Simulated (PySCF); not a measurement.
## Electronic structure of C$_{3}$H$_{9}$NO$_{2}$Si (SMILES CO[SiH2]NC(C)=O) in real space

```yaml
atoms:
  - { symbol: C, position_ang: [-3.0716, -1.0422, 0.2381] }
  - { symbol: O, position_ang: [-1.7219, -0.7355, 0.3890] }
  - { symbol: Si, position_ang: [-0.8118, 0.1076, -0.6606] }
  - { symbol: N, position_ang: [0.6839, 0.0499, 0.2277] }
  - { symbol: C, position_ang: [1.7297, 0.6900, -0.3317] }
  - { symbol: C, position_ang: [3.0268, 0.6558, 0.4417] }
  - { symbol: O, position_ang: [1.5915, 1.2482, -1.4005] }
  - { symbol: H, position_ang: [-3.6633, -0.1356, 0.0965] }
  - { symbol: H, position_ang: [-3.2258, -1.6923, -0.6257] }
  - { symbol: H, position_ang: [-3.4072, -1.5545, 1.1401] }
  - { symbol: H, position_ang: [-0.6780, -0.5779, -1.9427] }
  - { symbol: H, position_ang: [-1.2835, 1.4822, -0.7969] }
  - { symbol: H, position_ang: [0.8000, -0.4181, 1.1119] }
  - { symbol: H, position_ang: [2.8792, 1.0823, 1.4320] }
  - { symbol: H, position_ang: [3.7856, 1.2238, -0.0887] }
  - { symbol: H, position_ang: [3.3587, -0.3747, 0.5535] }
```

Geometry: GFN2-xTB.

Computed with PBE0/pcSseg-1, SCF density, gas phase, non-relativistic in PySCF 2.14.0.

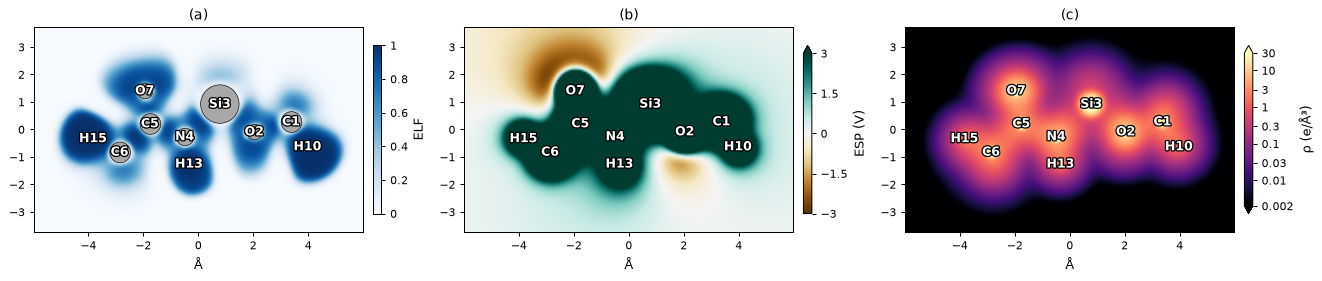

Figure 1. (a) ELF; (b) molecular electrostatic potential; (c) electron density on the plane of atoms N4, C5 and O7. Grey discs cover the atomic cores in the ELF map.

> Read the bonding off the picture.

The section cuts through C, O, Si, N and H sites.
C–O (1.21 Å): ρ at the midpoint is about 3.3 e/Å³; the ELF peaks at about 0.85 between the atoms; a multiple bond.
C–N (1.35 Å): ρ is about 2.4 e/Å³ halfway; the ELF peaks at about 0.90 between the atoms, as expected for localised, covalent bonding.
C–C (1.51 Å): the density is about 1.7 e/Å³ at the midpoint; the ELF peaks at about 0.95 between the atoms: localised, covalent bonding.
Si–O (1.62 Å): ρ at the midpoint is about 1.2 e/Å³; the ELF peaks at about 0.85 between the atoms (a short, strongly polar bond).
Si–N (1.74 Å): the density is about 1.1 e/Å³ at the midpoint; the ELF peaks at about 0.95 between the atoms, as expected for a shared but strongly polarised pair.
The ELF also peaks beside O2 and O7, away from the bonds: lone-pair regions.
In this plane, outside the dense part of the molecule, the potential is most negative (−2.6 V) near O7.

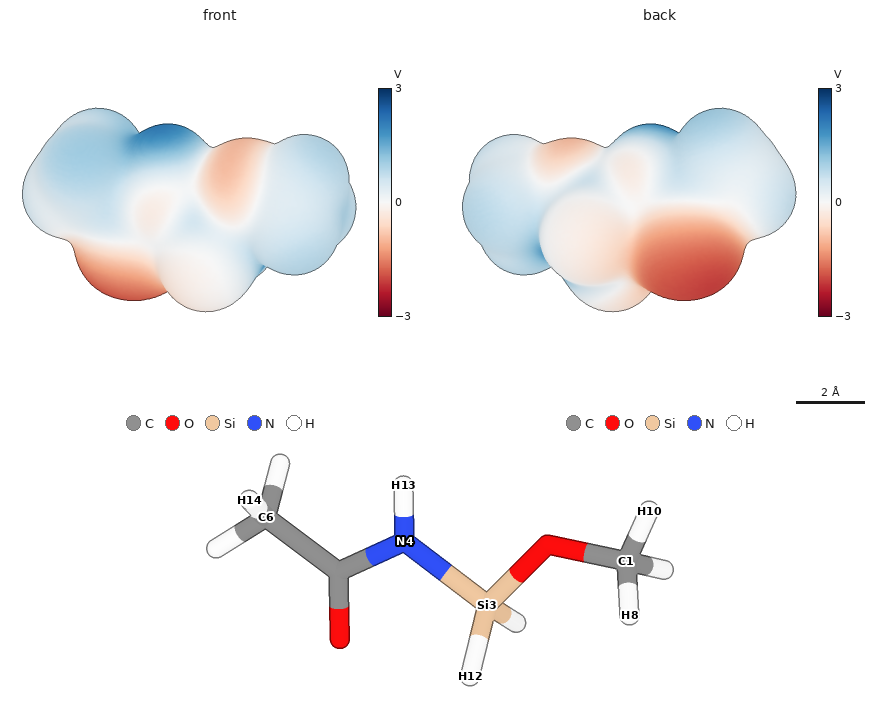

Figure 2. The molecular electrostatic potential painted on the density surface at 0.002 e/bohr³, seen from the front and from behind; red is negative and blue positive. The bare structure is drawn below in the same view.

> Where is the surface potential most negative and most positive?

The most negative region (about −2.0 V) lies over O7, the most positive (about +2.0 V) over H13. O7 is a likely acceptor of a hydrogen bond.

> What dipole moment does the calculation give?

Its dipole moment is 3.26 D.

Timing: the PBE0/pcSseg-1 NMR shielding run behind this (16 atoms in its input) took 54 s (wall time) on one thread of Arm Neoverse N1, with a peak memory of 0.76 GiB. The host was shared, so the time is rough.
